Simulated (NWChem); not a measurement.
Polarizability calculation of BPH₅ (charge −1) (part 1 of 3)

The run: polarizability calculation of BPH₅, charge −1, SMILES [BH3-]P. Method and program: CAM-B3LYP/6-311G, RKS, dispersion D3(0) (NWChem 7.3.0).

The geometry comes from this level: GFN2-xTB.

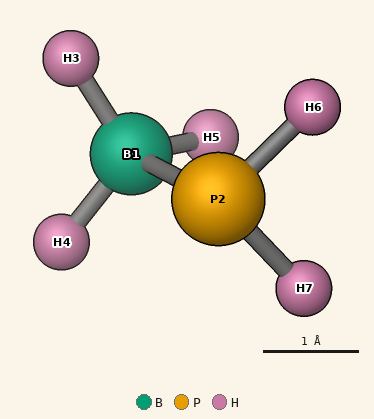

The structure as given in the input (ball-and-stick view, seen at a tilt; atoms are numbered from 1 in the order of the input). Bond lengths as drawn: B–H 1.21 Å, B–P 1.99 Å and H–P 1.38 to 1.39 Å.

## Input
```
start mol
title "BH5P"
memory total 2200 mb
charge -1
geometry units angstroms noautosym nocenter noautoz
   B    -0.506120   -0.519900   -0.363840
   P     0.697480    0.300190    0.995330
   H    -1.584360   -0.644230    0.174420
   H    -0.027360   -1.601150   -0.627340
   H    -0.557520    0.205550   -1.330350
   H     0.219110    1.599520    0.971100
   H     1.758760    0.660030    0.180690
end
basis spherical
   B library 6-311G
   P library 6-311G
   H library 6-311G
end
dft
   xc xcamb88 1.00 lyp 0.81 vwn_5 0.19 hfexch 1.00
   cam 0.33 cam_alpha 0.19 cam_beta 0.46
   mult 1
   disp vdw 3
   grid xfine
   direct
   mulliken
end
property
   response 1 0.0428
end
task dft property
```

Machine: 1 thread of Intel Xeon @ 2.50GHz (Skylake/Cascade Lake), 64 GiB of memory available, shared host.

Launch command:
```bash
nwchem mol.nw > mol.out
```

## Log
```
Northwest Computational Chemistry Package (NWChem) 7.3.0
             --------------------------------------------------------

           Job information
           ---------------

    nwchem branch   = 7.3.0
    use scalapack   = T
    input           = mol.nw
    prefix          = mol.
    data base       = ./mol.db
    status          = startup
    nproc           =        1

           Memory information
           ------------------

    heap     =     72089594 doubles =      550.0 Mbytes
    stack    =     72089599 doubles =      550.0 Mbytes
    global   =    144179200 doubles =     1100.0 Mbytes (distinct from heap & stack)
    total    =    288358393 doubles =     2200.0 Mbytes
    verify   = yes
    hardfail = no

           Directory information
           ---------------------

  0 permanent = .
  0 scratch   = .

                                NWChem Input Module
                                -------------------

                                       BH5P
                                       ----

 Scaling coordinates for geometry "geometry" by  1.889725989
 (inverse scale =  0.529177249)

                             Geometry "geometry" -> ""
                             -------------------------

 Output coordinates in angstroms (scale by  1.889725989 to convert to a.u.)

  No.       Tag          Charge          X              Y              Z
 ---- ---------------- ---------- -------------- -------------- --------------
    1 B                    5.0000    -0.50612000    -0.51990000    -0.36384000
    2 P                   15.0000     0.69748000     0.30019000     0.99533000
    3 H                    1.0000    -1.58436000    -0.64423000     0.17442000
    4 H                    1.0000    -0.02736000    -1.60115000    -0.62734000
    5 H                    1.0000    -0.55752000     0.20555000    -1.33035000
    6 H                    1.0000     0.21911000     1.59952000     0.97110000
    7 H                    1.0000     1.75876000     0.66003000     0.18069000

      Atomic Mass
      -----------

      B                 11.009310
      P                 30.973760
      H                  1.007825

 Effective nuclear repulsion energy (a.u.)      51.1561577643

            Nuclear Dipole moment (a.u.)
            ----------------------------
        X                 Y               Z
 ---------------- ---------------- ----------------
    14.6269137886     4.0120205546    23.5824008375

            XYZ format geometry
            -------------------
     7
 geometry
 B                    -0.50612000    -0.51990000    -0.36384000
 P                     0.69748000     0.30019000     0.99533000
 H                    -1.58436000    -0.64423000     0.17442000
 H                    -0.02736000    -1.60115000    -0.62734000
 H                    -0.55752000     0.20555000    -1.33035000
 H                     0.21911000     1.59952000     0.97110000
 H                     1.75876000     0.66003000     0.18069000

 ==============================================================================
                                internuclear distances
 ------------------------------------------------------------------------------
       center one      |      center two      | atomic units |  angstroms
 ------------------------------------------------------------------------------
    2 P                |   1 B                |     3.76456  |     1.99212
    3 H                |   1 B                |     2.28944  |     1.21152
    4 H                |   1 B                |     2.28941  |     1.21151
    5 H                |   1 B                |     2.28576  |     1.20957
    6 H                |   2 P                |     2.61690  |     1.38480
    7 H                |   2 P                |     2.61810  |     1.38544
 ------------------------------------------------------------------------------
                         number of included internuclear distances:          6
 ==============================================================================

 ==============================================================================
                                 internuclear angles
 ------------------------------------------------------------------------------
        center 1       |       center 2       |       center 3       |  degrees
 ------------------------------------------------------------------------------
    2 P                |   1 B                |   3 H                |   106.07
    2 P                |   1 B                |   4 H                |   106.08
    2 P                |   1 B                |   5 H                |   108.90
    3 H                |   1 B                |   4 H                |   110.90
    3 H                |   1 B                |   5 H                |   112.26
    4 H                |   1 B                |   5 H                |   112.23
    1 B                |   2 P                |   6 H                |    99.53
    1 B                |   2 P                |   7 H                |    99.70
    6 H                |   2 P                |   7 H                |    90.61
 ------------------------------------------------------------------------------
                            number of included internuclear angles:          9
 ==============================================================================

                      Basis "ao basis" -> "" (spherical)
                      -----
  [basis functions not shown]

 Summary of "ao basis" -> "" (spherical)
 ------------------------------------------------------------------------------
       Tag                 Description            Shells   Functions and Types
 ---------------- ------------------------------  ------  ---------------------
 B                           6-311G                  7       13   4s3p
 P                           6-311G                 11       21   6s5p
 H                           6-311G                  3        3   3s

                              NWChem Property Module
                              ----------------------

                                       BH5P

                                 NWChem DFT Module
                                 -----------------

                                       BH5P

 Summary of "ao basis" -> "ao basis" (spherical)
 ------------------------------------------------------------------------------
       Tag                 Description            Shells   Functions and Types
 ---------------- ------------------------------  ------  ---------------------
 B                           6-311G                  7       13   4s3p
 P                           6-311G                 11       21   6s5p
 H                           6-311G                  3        3   3s

  int_init: cando_txs set to always be  F
  Caching 1-el integrals

            General Information
            -------------------
          SCF calculation type: DFT
          Wavefunction type:  closed shell.
          No. of atoms     :     7
          No. of electrons :    26
           Alpha electrons :    13
            Beta electrons :    13
          Charge           :    -1
          Spin multiplicity:     1
          Use of symmetry is: off; symmetry adaption is: off
          Maximum number of iterations:  50
          This is a Direct SCF calculation.
          AO basis - number of functions:    49
                     number of shells:    33
          Convergence on energy requested:  1.00D-06
          Convergence on density requested:  1.00D-05
          Convergence on gradient requested:  5.00D-04

              XC Information
              --------------
                     Hartree-Fock (Exact) Exchange  1.000
                   CAM-Becke88 Exchange Functional  1.000
                      VWN V Correlation Functional  0.190 local
              Lee-Yang-Parr Correlation Functional  0.810

           Range-Separation Parameters
           ---------------------------
           Alpha           :  0.19
           Beta            :  0.46
           Gamma           :  0.33
           Short-Range HF  :     F

             Grid Information
             ----------------
          Grid used for XC integration:  xfine
          Radial quadrature: Mura-Knowles
          Angular quadrature: Lebedev.
          Tag              B.-S. Rad. Rad. Pts. Rad. Cut. Ang. Pts.
          ---              ---------- --------- --------- ---------
          B                   0.85      100          10.0      1454
          P                   1.00      125          10.0      1454
          H                   0.35      100          11.0      1202
          Grid pruning is: on
          Number of quadrature shells:   725
          Spatial weights used:  Erf1

          Convergence Information
          -----------------------
          Convergence aids based upon iterative change in
          total energy or number of iterations.
          Levelshifting, if invoked, occurs when the
          HOMO/LUMO gap drops below (HL_TOL):  1.00D-02
          DIIS, if invoked, will attempt to extrapolate
          using up to (NFOCK): 10 stored Fock matrices.

                    Damping( 0%)  Levelshifting(0.5)       DIIS
                  --------------- ------------------- ---------------
          dE  on:    start            ASAP                start
          dE off:    2 iters         50 iters            50 iters

      Screening Tolerance Information
      -------------------------------
          Density screening/tol_rho:  1.00D-10
          AO Gaussian exp screening on grid/accAOfunc:  14
          CD Gaussian exp screening on grid/accCDfunc:  20
          XC Gaussian exp screening on grid/accXCfunc:  20
          Schwarz screening/accCoul:  1.00D-08

      Dispersion Parameters
      ---------------------

             DFT-D3 Model
          s6 scale factor  :        1.000000000000
          s8 scale factor  :        1.217000000000
          sr6 scale factor :        1.378000000000
          sr8 scale factor :        1.000000000000
              vdW contrib  :       -0.001105617232

      Superposition of Atomic Density Guess
      -------------------------------------

 Sum of atomic energies:        -367.68128415

 Renormalizing density from      25.00 to     26

      Non-variational initial energy
      ------------------------------

 Total energy =    -377.417738
 1-e energy   =    -631.588398
 2-e energy   =     203.014502
 HOMO         =       0.071522
 LUMO         =       0.314002

   Time after variat. SCF:      0.4

     ---------------------------------------------
      Total Density - Mulliken Population Analysis
     ---------------------------------------------

    Atom       Charge   Shell Charges
 -----------   ------   -------------------------------------------------------
    1 B    5     5.47   1.12  0.87  0.38  0.69  1.08  0.56  0.76
    2 P   15    14.90   0.79  1.18  0.87  1.11  0.70  1.05  1.89  3.93  0.48  1.63  1.27
    3 H    1     1.15   0.26  0.56  0.34
    4 H    1     1.15   0.26  0.56  0.34
    5 H    1     1.15   0.26  0.56  0.33
    6 H    1     1.09   0.23  0.57  0.28
    7 H    1     1.09   0.23  0.57  0.28
   Time prior to 1st pass:      0.4

 Grid_pts file          = ./mol.gridpts.0
 Record size in doubles =  12289        No. of grid_pts per rec  =   3070
 Max. records in memory =    379        Max. recs in file   = *********

 Grid integrated density:      26.000000665028
 Requested integration accuracy:   0.10E-07

           Memory utilization after 1st SCF pass:
           Heap Space remaining (MW):       33.88            33876890
          Stack Space remaining (MW):       72.09            72089116

   convergence    iter        energy       DeltaE   RMS-Dens  Diis-err    time
 ---------------- ----- ----------------- --------- --------- ---------  ------
 d= 0,ls=0.0,diis     1   -368.9839950296 -4.20D+02  2.80D-02  4.85D+00     4.2
 Grid integrated density:      26.000001081831
 Requested integration accuracy:   0.10E-07
 d= 0,ls=0.0,diis     2   -369.1079775639 -1.24D-01  1.34D-02  1.33D+00     7.6
 Grid integrated density:      26.000000912412
 Requested integration accuracy:   0.10E-07
 d= 0,ls=0.0,diis     3   -369.1848587119 -7.69D-02  2.13D-03  1.52D-02    10.9
 Grid integrated density:      26.000000936992
 Requested integration accuracy:   0.10E-07
 d= 0,ls=0.0,diis     4   -369.1865456926 -1.69D-03  4.09D-04  2.59D-04    14.2
 d= 0,ls=0.0,diis     5   -369.1865958252 -5.01D-05  9.47D-05  4.20D-06    17.7
  Resetting Diis
 d= 0,ls=0.0,diis     6   -369.1865970760 -1.25D-06  2.07D-05  1.70D-07    21.2
 d= 0,ls=0.0,diis     7   -369.1865971218 -4.58D-08  6.86D-06  2.66D-08    24.6

         Total DFT energy =     -369.186597121818
      One electron energy =     -615.101395139896
           Coulomb energy =      224.118216733849
    Exchange-Corr. energy =      -29.358470862802
 Nuclear repulsion energy =       51.156157764263

    Dispersion correction =       -0.001105617232

 Numeric. integr. density =       26.000000005757

     Total iterative time =     24.2s

                       DFT Final Molecular Orbital Analysis
                       ------------------------------------

 Vector    1  Occ=2.000000D+00  E=-7.689382D+01
              MO Center=  7.0D-01,  3.0D-01,  1.0D+00, r^2= 4.1D-03
   Bfn.  Coefficient  Atom+Function         Bfn.  Coefficient  Atom+Function
  ----- ------------  ---------------      ----- ------------  ---------------
    15      0.645823  2 P  s                 14      0.419243  2 P  s

 Vector    2  Occ=2.000000D+00  E=-6.547624D+00
              MO Center= -5.1D-01, -5.2D-01, -3.6D-01, r^2= 4.1D-02
   Bfn.  Coefficient  Atom+Function         Bfn.  Coefficient  Atom+Function
  ----- ------------  ---------------      ----- ------------  ---------------
     1      0.577804  1 B  s                  2      0.453556  1 B  s
```

Cost: the NWChem run behind this (7 atoms in its input) took 2.7 min of wall time on one thread of Intel Xeon Platinum 8175M (Skylake/Cascade Lake). The machine was shared, so the time is rough.
